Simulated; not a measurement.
Single-point calculation of BiS$_{2}$

- system: BiS$_{2}$ (Pnnm, 6 atoms in the cell)
- method: DFT, r2SCAN+rVV10, plane waves, PAW, no spin polarisation

The structure was built on a prototype by a generator. The geometry comes from this level: r2scan-rvv10.

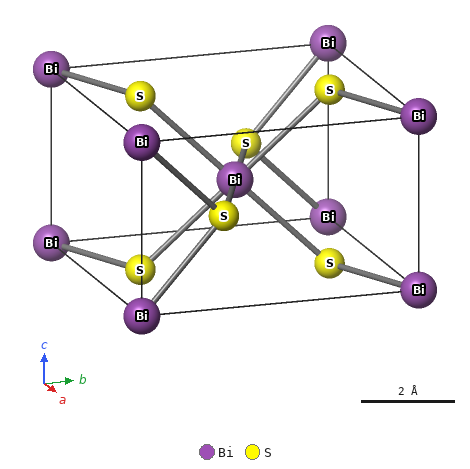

Fig. 1: The structure (ball-and-stick view of the cell of the calculation, set on other vectors, seen slightly off an axis). Near neighbours in the crystal (not all of them lie inside the picture): Bi has 6 S at 2.83 to 2.84 Å; S has 3 Bi at 2.83 to 2.84 Å and 1 S at 2.43 Å.

Input:
```yaml
crystal:
  lattice:
    - [6.293313789, 0.0, 0.0]
    - [0.0, 6.0379415535, 0.0]
    - [0.0, 0.0, 3.8871457153]
  atoms:
    - { symbol: Bi, position: [0.5, 0.5, 0.5] }
    - { symbol: Bi, position: [0.0, 0.0, 0.0] }
    - { symbol: S, position: [0.6809605016, 0.0693675495, 0.5] }
    - { symbol: S, position: [0.3190394984, 0.9306324505, 0.5] }
    - { symbol: S, position: [0.1809605016, 0.4306324505, 0.0] }
    - { symbol: S, position: [0.8190394984, 0.5693675495, 0.0] }
kpoints:
  mp_grid: { grid: [6, 6, 8] }
  band_path:
    path:
      - [0.0, 0.0, 0.0]
      - [0.0, 0.5, 0.0]
      - [0.5, 0.5, 0.0]
      - [0.5, 0.0, 0.0]
      - [0.0, 0.0, -0.5]
      - [0.0, 0.5, -0.5]
      - [0.5, 0.5, -0.5]
      - [0.5, 0.0, -0.5]
    npoints: 1
hamiltonian:
  xc: r2scan
  dispersion: rvv10
scf:
  occupations: { method: fermi_dirac, width: 0.03 }
  n_extra_bands: 5
output:
  forces: true
  stress: true
  eigenvalues: true
  write_density: true
  write_potential: true
  elf: true
  volumetric_format: npy
```

Launched with:
```bash
dft run input.yaml --threads 2 --pin off --max-ram 2211MiB --backend cpu --events-out ev --progress --plain --runs-dir out
```

The program's output:
```
scf.n_extra_bands = 5 over 27 filled bands (N_el = 54.0): the run solves 32 bands
Engine: dft, x86_64-unknown-linux-gnu
Pseudopotentials: kind: paw
Pseudopotential: Bi, paw, valence charge 15, recommended cutoff 500 eV (meta_gga), Bi.paw
Pseudopotential: S, paw, valence charge 6, recommended cutoff 500 eV (meta_gga), S.paw
Functional definition: r2SCAN+rVV10
  parameter k0 = 0.174
  parameter k1 = 0.065
  parameter a1 = 4.9479
  exchange = r2scan_x(k0 = k0, k1 = k1, a1 = a1)
  correlation = r2scan_c + rvv10(11.95, 0.0093)
Crystal: 6 atoms, lattice volume = 147.706 Å³
Basis set: ecut = 500 eV, 3739 PW (Γ), exchange–correlation on 216×200×128 points (64 copies of the dense FFT grid, shifted against one another)
Bands: 32, of which v1, the nominal top of the filled ones, is band 27 counted from 1 (26 counted from 0)
Symmetry: 8 space group operations
Space group: Pnnm (ITA 58), of the structure as read, at distance tolerance 5.3e-5 Å
k-points: 80 of 288
Non-local potential: Bi, projectors of the file, l = 0: 2, l = 1: 2, l = 2: 2, l = 3: 2
Non-local potential: S, projectors of the file, l = 0: 2, l = 1: 2, l = 2: 2
PAW form: soft (Blöchl's): semilocal exchange-correlation on the pseudo side does not see the compensation charge
rVV10 density: all electrons in the spheres
PAW frozen core: Bi, regenerated for the run's functional (the file was generated under x = pbe(κ = 0.804, μ = 0.2195149727645171), c = pbe(β = 0.06672455060314922))
PAW frozen core: S, regenerated for the run's functional (the file was generated under x = pbe(κ = 0.804, μ = 0.2195149727645171), c = pbe(β = 0.06672455060314922))
PAW one-centre angular grid: Bi, 590 points (default); XC on 160 Gauss nodes
PAW one-centre angular grid: S, 302 points (default); XC on 160 Gauss nodes
Initial density: superposition of atomic densities (neutral atoms: chi_scale 0, normalization atom), corrected by the library's trained network
Initial wavefunctions: pseudopotential atomic-orbital guess
Functional: x = r2scan, c = r2scan + rvv10(b = 11.95, C = 0.0093); τ floored in thin density (d = 2e-4 eV/Å³)
SCF iter   1: F=—  HF=-28436.798670 eV  |F-HF|=—  |Δ(HF+E_count)|=         —  Δρ=5.73e-3  dr2=4.60e-2  dr2_τ=1.34e-2  ethr=1.77e-3  ⟨swp⟩=6.7  Hψ=11568  notcnv=0
preconditioner: auto → Resta (q_TF=auto, 2.307 Å⁻¹)  ε∞=5.2  [insulator: Δε(μ)=0.080 eV  Ē_g=8.689 eV  σ=0.030 eV  W_gap=0.56  n_scr=34 (ndim 8)  ℏωp=17.8 eV  f_vac=0.006  D(μ)=1.52/eV (n_scr^D=4)  ε∞_Penn≈5.2]
SCF iter   2: F=—  HF=-28436.822387 eV  |F-HF|=—  |Δ(HF+E_count)|=   2.37e-2  Δρ=2.91e-3  dr2=8.65e-3  dr2_τ=5.09e-4  ethr=8.52e-5  ⟨swp⟩=2.4  Hψ=4722  notcnv=0  defer=14
SCF iter   3: F=—  HF=-28436.822032 eV  |F-HF|=—  |Δ(HF+E_count)|=   3.55e-4  Δρ=9.81e-4  dr2=1.15e-3  dr2_τ=4.26e-5  ethr=1.60e-5  ⟨swp⟩=1.0  Hψ=2564  notcnv=0  defer=14
SCF iter   4: F=—  HF=-28436.822127 eV  |F-HF|=—  |Δ(HF+E_count)|=   9.50e-5  Δρ=1.51e-4  dr2=3.51e-5  dr2_τ=1.13e-6  ethr=2.13e-6  ⟨swp⟩=2.5  Hψ=3898  notcnv=0  defer=14
SCF iter   5: F=—  HF=-28436.822163 eV  |F-HF|=—  |Δ(HF+E_count)|=   3.66e-5  Δρ=2.80e-5  dr2=1.27e-6  dr2_τ=1.20e-7  ethr=6.49e-8  ⟨swp⟩=2.2  Hψ=4112  notcnv=0  defer=14
SCF iter   6: F=-28436.822164 eV  HF=-28436.822164 eV  |F-HF|=3.47e-8  |Δ(HF+E_count)|=   4.06e-7  Δρ=7.60e-6  dr2=9.52e-8  dr2_τ=6.87e-9  ethr=1.85e-10  ⟨swp⟩=12.2  Hψ=25625  notcnv=0
SCF 1 converged in 6 iterations: F = -28436.822164 eV  dr2 = 9.52e-8
  Residual-converged pass: ⟨swp⟩=1.1  Hψ=2887  notcnv=0  max |occ|·‖R‖ = 7.0e-9 eV (tolerance 1.0e-8 eV)  dr2=9.52e-8  dr2_τ=6.87e-9  dr2_onsite=4.47e-9  max |Δocc| = 1.4e-13
  greatest PAW one-centre occupation: 0.989 electrons in one spin orbital (limit 2), on the Bi atom at site 0 (counted from 0), in its partial waves of l = 2
NSCF: frozen V_eff on 8 k-points
SCF converged after 6 iterations
Free energy (F): -28436.822164 eV
Harris-Foulkes:  -28436.822164 eV  (|F-HF|=3.47e-8)
Internal energy: -28436.816974 eV  (E = F + TS)
E sigma→0 (E₀):  -28436.819569 eV
Entropy (-TS):   -0.005189 eV (-0.865 meV/atom)
Fermi energy:    7.897249 eV
--- Per-component energies (eV) ---
  E_band       = -274.746965
  E_kinetic    = 1020.402294
  E_local      = -3705.521489  (includes V_loc(G=0)·N_el)
  E_nonlocal   = 1242.154571
  E_hartree    = 1213.803650
  E_xc         = -637.964355
  E_vxc        = -687.540383  (∫ρ·V_xc dr)
  E_paw        = -23814.208729  (= ΣΔE_a)
  E_vpaw       = -611.122277  (= ΣTr[D̂ρ^β])
  E_aug_tail   = -0.000306  (compensation charges beyond the density's cutoff)
  E_vtau       = 39.271318  (kinetic-family band-sum trace: ∫τ·v_τ [+ j·A + Jᵃ·Aᵃ] dr)
  E_ewald      = -3756.794638
  E_core_change = 1.312027  (= ΣΔE_core)
  E_smearing   = -0.005189  (= −TS)
  E_closure    = -0.000000  (closes the sum)
  Σ components = -28436.822164   (vs F -28436.822164, Δ=0.00e0)
--- Forces (eV/Å), atoms counted from 1 ---
  atom   1  Bi     0.00000000     0.00000000     0.00000000
  atom   2  Bi    -0.00000000     0.00000000     0.00000000
  atom   3  S      0.01702086     0.00301520     0.00000000
  atom   4  S     -0.01702086    -0.00301520     0.00000000
  atom   5  S      0.01702086    -0.00301520     0.00000000
  atom   6  S     -0.01702086     0.00301520     0.00000000
  max |Σ_I F_I| component: 1.04e-17 eV/Å
--- Stress (GPa, compression-positive) ---
        0.180347       0.000000       0.000000
        0.000000       0.146738       0.000000
        0.000000       0.000000      -0.148129
  P = ⅓ Tr σ = 0.0597 GPa (0.597 kbar)
--- Band table (eV; the first three rows and the last of 80) ---
  k-point 0: bands = ["-16.2170", "-16.1990", "-16.1735", "-16.1619", "-16.1597", "-16.1561", "-16.1550", "-16.1521", "-16.1472", "-16.1432", "-7.7923", "-6.1020", "-4.9577", "-4.2773", "-3.8927", "-1.7982", "1.8468", "3.4694", "3.8012", "4.0489", "4.5943", "5.4235", "6.4381", "6.7287", "7.0619", "7.1080", "7.1741", "7.9944", "9.5914", "9.6855", "10.2689", "11.4981"]
  k-point 1: bands = ["-16.2119", "-16.1942", "-16.1726", "-16.1621", "-16.1579", "-16.1563", "-16.1553", "-16.1528", "-16.1502", "-16.1477", "-7.6908", "-6.0732", "-4.8742", "-4.2318", "-3.8544", "-1.8449", "1.9618", "3.0112", "3.7814", "3.9260", "4.1382", "5.6136", "5.6203", "6.4330", "6.8629", "6.9108", "7.6790", "8.0969", "9.5904", "10.0466", "10.6423", "11.3292"]
  k-point 2: bands = ["-16.2010", "-16.1862", "-16.1705", "-16.1679", "-16.1672", "-16.1628", "-16.1562", "-16.1562", "-16.1423", "-16.1414", "-7.4011", "-6.0472", "-4.6504", "-4.1296", "-3.7169", "-2.0261", "2.2560", "2.2901", "2.9404", "3.6751", "4.3464", "4.5546", "5.3579", "5.4388", "6.5824", "6.7132", "8.1430", "8.1503", "9.7978", "10.6125", "11.1286", "11.1717"]
  k-point 79: bands = ["-16.1852", "-16.1852", "-16.1835", "-16.1835", "-16.1660", "-16.1660", "-16.1644", "-16.1644", "-16.1193", "-16.1193", "-6.1497", "-6.1497", "-4.7908", "-4.7908", "-3.0980", "-3.0980", "2.2986", "2.2986", "3.7121", "3.7121", "4.2866", "4.2866", "5.3747", "5.3747", "6.4384", "6.4384", "6.7905", "6.7905", "9.6124", "9.6124", "10.5594", "10.5594"]
```

File bands.tsv:
```
# k_distance	band_0	band_1	band_2	band_3	band_4	band_5	band_6	band_7	band_8	band_9	band_10	band_11	band_12	band_13	band_14	band_15	band_16	band_17	band_18	band_19	band_20	band_21	band_22	band_23	band_24	band_25	band_26	band_27	band_28	band_29	band_30	band_31
# fermi_ev = 7.897249
# lock_threshold_ev = 1e-6
# [0, 0, 0] at k_distance = 0.000000
# [0, 0.5, 0] at k_distance = 0.520309
# [0.5, 0.5, 0] at k_distance = 1.019504
# [0.5, 0, 0] at k_distance = 1.539812
# [0, 0, -0.5] at k_distance = 2.489751
# [0, 0.5, -0.5] at k_distance = 3.010060
# [0.5, 0.5, -0.5] at k_distance = 3.509255
# [0.5, 0, -0.5] at k_distance = 4.029564
# levels_relative_to = fermi_ev
# free_energy_ev = -28436.822164
# largest_residual_norms_ev = 3.185e-4 3.888e-4 3.304e-4 3.591e-4 3.149e-4 3.329e-4 3.582e-4 4.423e-4 3.064e-4 4.280e-4 1.286e-3 1.555e-3 1.535e-3 1.624e-3 1.691e-3 1.707e-3 1.339e-3 1.566e-3 1.361e-3 2.364e-3 2.076e-3 2.944e-3 2.890e-3 2.491e-3 1.823e-3 2.633e-3 2.304e-3 3.224e-3 1.597e-3 2.066e-3 1.530e-3 2.123e-3
0.000000	-24.114226	-24.096264	-24.070750	-24.059197	-24.056972	-24.053387	-24.052218	-24.049325	-24.044428	-24.040477	-15.689570	-13.999252	-12.854912	-12.174567	-11.789940	-9.695450	-6.050453	-4.427816	-4.096070	-3.848385	-3.302961	-2.473789	-1.459199	-1.168531	-0.835322	-0.789252	-0.723192	0.097181	1.694188	1.788244	2.371624	3.600894
0.520309	-24.103207	-24.103207	-24.065484	-24.065484	-24.055348	-24.055348	-24.050651	-24.050651	-24.042633	-24.042633	-14.989051	-14.989051	-12.608033	-12.608033	-10.797482	-10.797482	-4.004997	-4.004997	-3.699271	-3.699271	-3.237679	-3.237679	-1.622480	-1.622480	-1.158525	-1.158525	-0.844380	-0.844380	2.541501	2.541501	2.592538	2.592538
1.019504	-24.103073	-24.103073	-24.065730	-24.065730	-24.054910	-24.054910	-24.051403	-24.051403	-24.041934	-24.041934	-14.419162	-14.419162	-13.951860	-13.951860	-9.302037	-9.302037	-5.311483	-5.311483	-3.501761	-3.501761	-2.531312	-2.531312	-2.440181	-2.440181	-2.429127	-2.429127	0.939733	0.939733	1.555131	1.555131	3.454422	3.454422
1.539812	-24.104618	-24.104618	-24.065200	-24.065200	-24.055254	-24.055254	-24.050602	-24.050602	-24.042673	-24.042673	-14.890300	-14.890300	-13.195203	-13.195203	-9.556215	-9.556215	-5.552846	-5.552846	-4.320980	-4.320980	-2.978230	-2.978230	-1.767024	-1.767024	-1.694211	-1.694211	1.005284	1.005284	2.253489	2.253489	3.271584	3.271584
2.489751	-24.082370	-24.082370	-24.081695	-24.081695	-24.063042	-24.063042	-24.061465	-24.061465	-24.016790	-24.016790	-14.411212	-14.411212	-12.036275	-12.036275	-10.828199	-10.828199	-6.120727	-6.120727	-4.723765	-4.723765	-4.075975	-4.075975	-3.078166	-3.078166	-1.819202	-1.819202	0.521359	0.521359	2.664099	2.664099	3.397867	3.397867
3.010060	-24.089381	-24.089381	-24.075647	-24.075647	-24.062875	-24.062875	-24.059526	-24.059526	-24.016486	-24.016486	-14.252141	-14.252141	-12.423175	-12.423175	-10.796089	-10.796089	-6.088359	-6.088359	-4.738526	-4.738526	-3.130406	-3.130406	-2.492528	-2.492528	-2.488941	-2.488941	0.894630	0.894630	1.238507	1.238507	3.066850	3.066850
3.509255	-24.082420	-24.082420	-24.080776	-24.080776	-24.063246	-24.063246	-24.061600	-24.061600	-24.016578	-24.016578	-14.046920	-14.046920	-12.688042	-12.688042	-10.995229	-10.995229	-5.598678	-5.598678	-4.185175	-4.185175	-3.610638	-3.610638	-2.522514	-2.522514	-1.458888	-1.458888	-1.106770	-1.106770	1.715159	1.715159	2.662110	2.662110
4.029564	-24.091261	-24.091261	-24.074197	-24.074197	-24.065241	-24.065241	-24.058825	-24.058825	-24.016468	-24.016468	-14.222878	-14.222878	-12.471232	-12.471232	-10.758672	-10.758672	-5.435976	-5.435976	-4.873117	-4.873117	-4.412697	-4.412697	-2.279367	-2.279367	-1.883034	-1.883034	-0.412484	-0.412484	2.160060	2.160060	3.488165	3.488165
```

File v_z.tsv:
```
# z_ang	v_es[eV]	v_tot[eV]
# format = dft-planar-average/11
# xc	r2scan
# density_cutoff_ev	2500
# datasets	Bi=:simpson_from_first_knot:soft:shift=0	S=:simpson_from_first_knot:soft:shift=0
# lattice	6.293313789	0.000000000	0.000000000
# lattice	0.000000000	6.037941553	0.000000000
# lattice	0.000000000	0.000000000	3.887145715
# sites	6
# site	83	3.146656894	3.018970777	1.943572858
# site	83	0.000000000	0.000000000	0.000000000
# site	16	4.285498114	0.418837210	1.943572858
# site	16	2.007815675	5.619104344	1.943572858
# site	16	1.138841220	2.600133567	0.000000000
# site	16	5.154472569	3.437807986	0.000000000
0.000000	1.264993e-1	-1.071685e1
0.121473	3.208059e-1	-1.052628e1
0.242947	9.201275e-1	-9.713611e0
0.364420	1.956201e0	-8.382460e0
0.485893	3.404561e0	-6.760472e0
0.607367	5.066331e0	-4.950134e0
0.728840	6.565073e0	-3.311343e0
0.850313	7.542742e0	-2.204628e0
0.971786	7.864187e0	-1.841252e0
1.093260	7.542742e0	-2.204628e0
1.214733	6.565073e0	-3.311343e0
1.336206	5.066331e0	-4.950134e0
1.457680	3.404561e0	-6.760472e0
1.579153	1.956201e0	-8.382460e0
1.700626	9.201275e-1	-9.713611e0
1.822100	3.208059e-1	-1.052628e1
1.943573	1.264993e-1	-1.071685e1
2.065046	3.208059e-1	-1.052628e1
2.186519	9.201275e-1	-9.713611e0
2.307993	1.956201e0	-8.382460e0
2.429466	3.404561e0	-6.760472e0
2.550939	5.066331e0	-4.950134e0
2.672413	6.565073e0	-3.311343e0
2.793886	7.542742e0	-2.204628e0
2.915359	7.864187e0	-1.841252e0
3.036833	7.542742e0	-2.204628e0
3.158306	6.565073e0	-3.311343e0
3.279779	5.066331e0	-4.950134e0
3.401253	3.404561e0	-6.760472e0
3.522726	1.956201e0	-8.382460e0
3.644199	9.201275e-1	-9.713611e0
3.765672	3.208059e-1	-1.052628e1
```

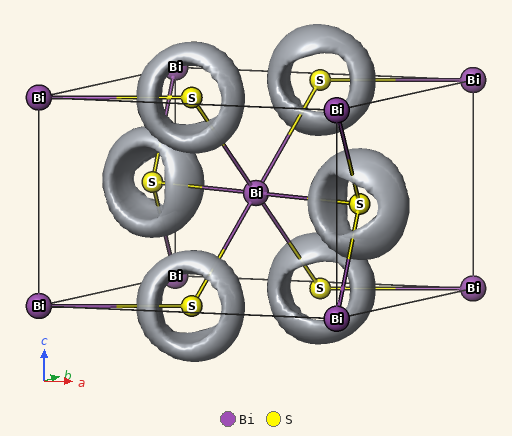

Fig. 2: Isosurface of the electron localisation function at 0.85 (grey), seen at an oblique angle. Only the valence region is drawn (cores and ρ < 0.01 e/Å³ removed). Sticks mark near contacts. The outline is the cell set on symmetry axes. Along the contacts the grid gives the following. S–S (2.43 Å): the ELF peaks at about 0.80 between the atoms. Bi–S (2.83 Å): the ELF peaks at about 0.85 in the valence shell of S, 0.8 Å from its nucleus, and drops to about 0.30 between the two atoms. In a PAW calculation such maps are meaningful between the atoms, not at the nuclei.

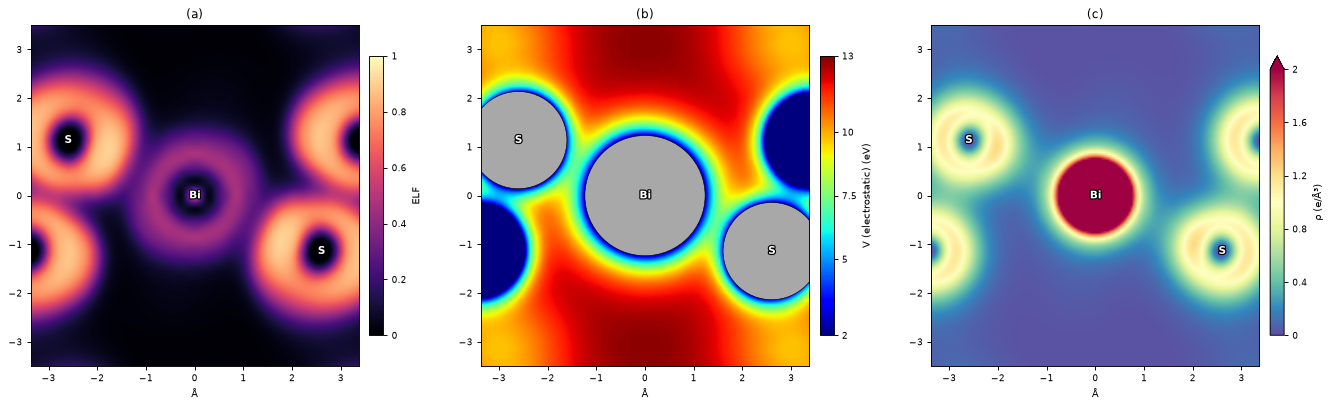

Fig. 3: (a) electron localisation function; (b) electrostatic potential (local pseudopotential plus Hartree) felt by an electron; (c) valence pseudo-density on the (001) plane of the conventional cell. Grey discs, where drawn, cover atomic cores. The section cuts through Bi and S sites. Bi–S (2.84 Å): ρ is about 0.3 e/Å³ halfway; the ELF peaks at about 0.90 in the valence shell of S, 0.8 Å from its nucleus, and drops to about 0.30 between the two atoms. Away from the nuclei the density in this plane falls to 0.02 e/Å³ at its lowest. The strong features right at Bi lie inside the PAW spheres (semicore, d or f shells) and say nothing about bonding. Outside the cores the potential energy rises away from the atoms and is highest about 2.2 Å from the nearest atoms; outside the discs it spans about 11 eV, and its zero is arbitrary.

Key numbers:

```json
{"quantity": "outcome", "value": "converged"}
{"quantity": "space group (tolerance 0.01 Å)", "value": "Pnnm (58)"}
{"quantity": "electrons treated", "value": "54"}
{"quantity": "free energy", "value": "−28436.8222 eV"}
{"quantity": "Fermi energy", "value": "7.897 eV"}
{"quantity": "band gap", "value": "none (metallic)"}
{"quantity": "pressure", "value": "0.06 GPa"}
{"quantity": "largest force (length of the vector)", "value": "0.017 eV/Å"}
{"quantity": "hardware", "value": "2 threads of AMD EPYC (Zen 3), 189 GiB of memory available, shared host"}
{"quantity": "wall time", "value": "92 s (CPU time 2.9 min)"}
{"quantity": "peak memory", "value": "1 GiB"}
```

Notes:

Spin–orbit coupling is left out, which matters for Bi.
